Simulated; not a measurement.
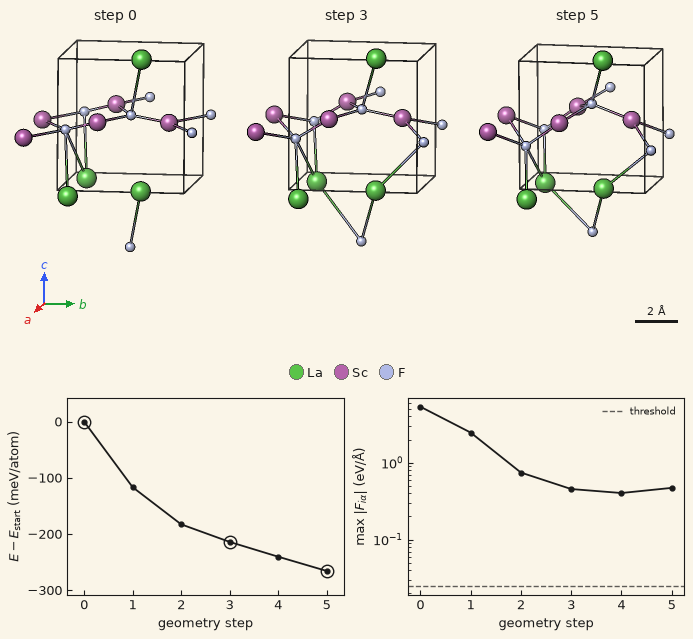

Frames of a relaxation of a crystal of LaScF (a generated structure, set up in P1) (coarse preliminary run), marked on the history of the run. Style: ball-and-stick. Shown: the cell of the calculation, slightly off an axis.

The calculation used DFT PBE, scalar-relativistic, plane waves, PAW. (plane-wave cutoff 420 eV; k-point mesh 6 × 4 × 4; occupations gaussian; smearing width 0.2 eV; no spin polarisation; cell and atoms relaxed; force threshold 0.025 eV/Å; at most 60 steps)

Question: What happens along the run?

Answer: The run was cut off at its time limit before the relaxation converged, so the last structure is only a point on the way. The energy falls by 266 meV per atom in 5 geometry steps. The largest force component goes from 5.4 to 0.47 eV/Å. Pressure: 4.92 GPa at the start and 0.20 GPa at the end. The largest move relative to the cell is that of an F atom, 0.78 Å along −c. By element the largest moves are F 0.78 Å, La 0.32 Å, Sc 0.29 Å. The volume changes by −9.2 %, with a 3.721 → 3.524 Å (−5.3 %), b 6.237 → 6.159 Å (−1.2 %), c 6.473 → 6.283 Å (−2.9 %), α 88.2° → 89.6°, β 91.6° → 90.8°, γ 90.9° → 91.7°. Some distances before and after: F–La 3.941 → 3.075 Å, La–Sc 4.295 → 3.542 Å, F–La 3.906 → 3.271 Å, F–La 3.476 → 2.866 Å. New near contacts form: F–La (3.94 → 3.07 Å). Among the angles between lasting bonds that change: Sc–F–Sc 134.9° → 101.9°, Sc–F–Sc 120.8° → 99.9°, Sc–F–Sc 124.0° → 114.1°. The space group stays P1 (No. 1). Cost: 6.2 min on 1 thread of Intel(R) Xeon(R) Processor @ 2.50GHz (Skylake/Cascade Lake) (shared host), peak memory 0.55 GiB. From step 0 to 3: an F atom moves most (0.48 Å), volume −2.3 %, energy −214 meV per atom. From step 3 to 5: an F atom moves most (0.39 Å), volume −7.0 %, energy −51.7 meV per atom.

```
step  E − E(0), meV/atom  largest force component, eV/Å  pressure, GPa  volume, Å³/atom
   0                0.00                         5.3565           4.92           25.008
   1             -116.67                         2.4697           1.95           25.202
   2             -182.73                         0.7454          -0.11           25.134
   3             -214.02                         0.4548          -0.30           24.436
   4             -240.33                         0.4036          -0.12           23.610
   5             -265.68                         0.4708           0.20           22.715
```

Limits of the set-up: without a dispersion correction the spacing of layers or molecules that only dispersion holds together is unreliable.
